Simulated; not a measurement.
CH₃BN (doublet)

The calculation's input:

```
crystal:
  periodic: [false, false, false]
  atoms:
    - { symbol: C, position_ang: [-0.31819, 0.36622, -0.23182] }
    - { symbol: B, position_ang: [0.60241, -0.69199, 0.4386] }
    - { symbol: "N", position_ang: [1.33773, -1.5365, 0.97466] }
    - { symbol: H, position_ang: [-1.05086, 0.73231, 0.48244] }
    - { symbol: H, position_ang: [0.27169, 1.20593, -0.58882] }
    - { symbol: H, position_ang: [0.15827, -1.12633, -0.55286] }
magnetization:
  spin_polarized: true
  initial_magnetization: 1
basis:
  gaussian: { orbitals: def2-SVP }
hamiltonian:
  xc: pbe0
  dispersion: d4
relax:
  f_tol: 0.02
  max_steps: 50
output:
  orbitals: {}
```

Launched as:

```sh
dft run input.yaml --threads 1 --pin off --max-ram 2048MiB --backend cpu --events-out ev --progress --plain --runs-dir out
```

The fields are those of the relaxed geometry.

These are results of an electronic-structure code, UKS PBE0-D4/def2-SVP, not measurements.

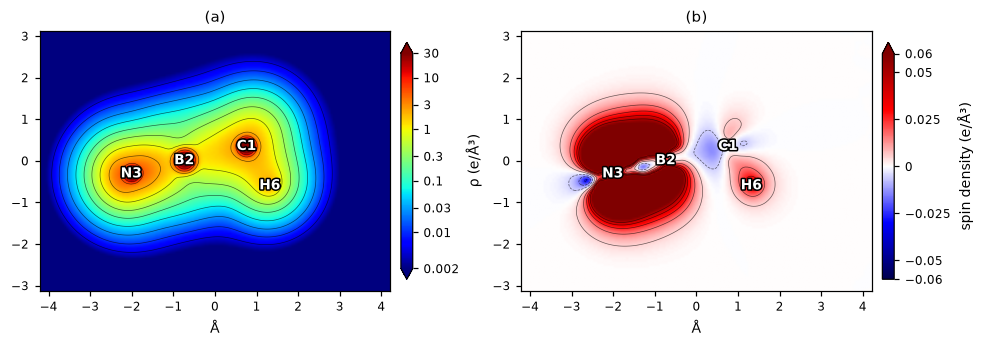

Figure 1. (a) electron density; (b) spin density (α minus β) on the plane of atoms B2, C1 and H6.

### What do the fields say about this system?

The plane passes through C, B, N and H nuclei. B–N (1.31 Å): ρ at the midpoint is about 2.4 e/Å³. C–B (1.53 Å): ρ at the midpoint is about 1.5 e/Å³. C–H (1.10 Å): ρ is about 1.8 e/Å³ halfway. The unpaired spin (1 electron) lies mostly on N3 (about 0.7) and B2 (about 0.2), in electrons by Hirshfeld's partition.

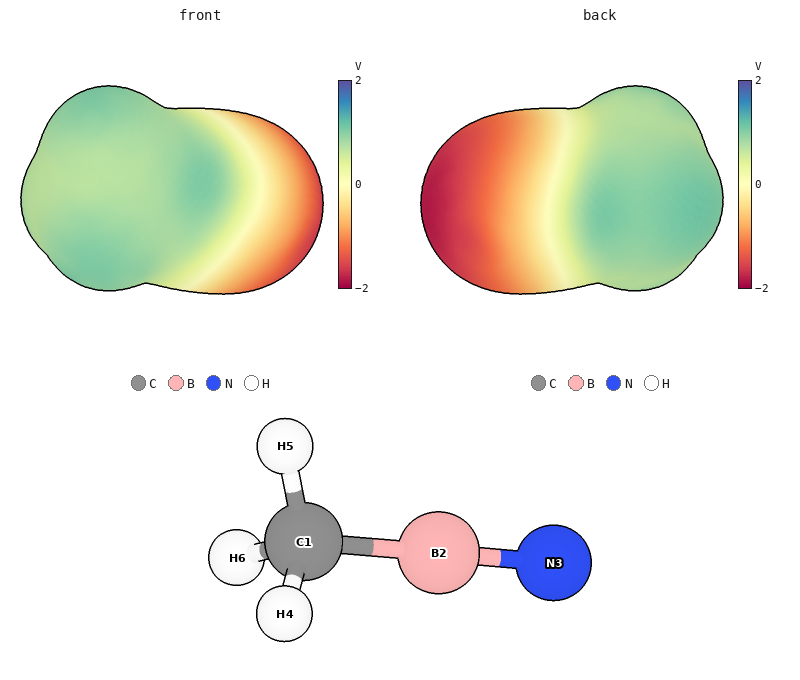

Figure 2. The molecular electrostatic potential painted on the density surface at 0.001 e/bohr³, seen from the front and from behind; red is negative and blue positive. The bare structure is drawn below in the same view.

### Which sites attract a positive test charge, and which a negative one?

A positive charge is drawn to the negative regions and a negative charge to the positive ones. The most negative region (about −1.8 V) lies over N3, the most positive (about +1.1 V) over B2 and H6. N3 is a likely acceptor of a hydrogen bond.

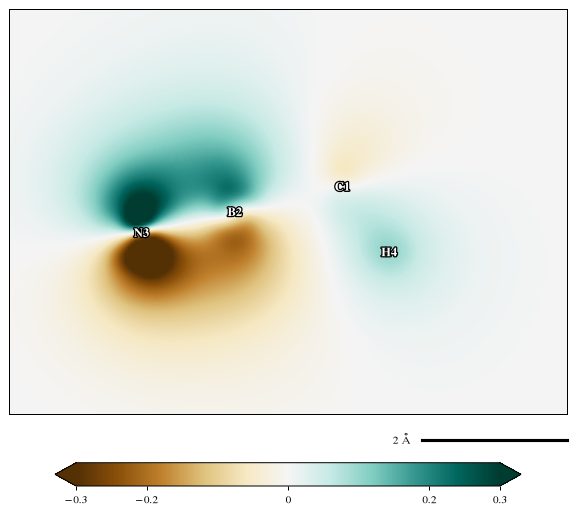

Figure 3. One frontier orbital on the plane of atoms B2, C1 and H4 (values in Å⁻³ᐟ²; the overall sign is arbitrary).

### Which orbital is it: HOMO (β) or LUMO (β)?

The LUMO (β), at −4.31 eV. By Hirshfeld shares it lies mainly on N3 (about 55 %) and B2 (about 35 %); π-bonding across N3–B2.

The PBE0-D4/def2-SVP relaxation behind this (6 atoms in its input) needed 61 s (wall time) on one thread of Intel Xeon at 2.7 GHz, with a peak memory of 0.15 GiB. The host was shared with other jobs. The program was a development build.
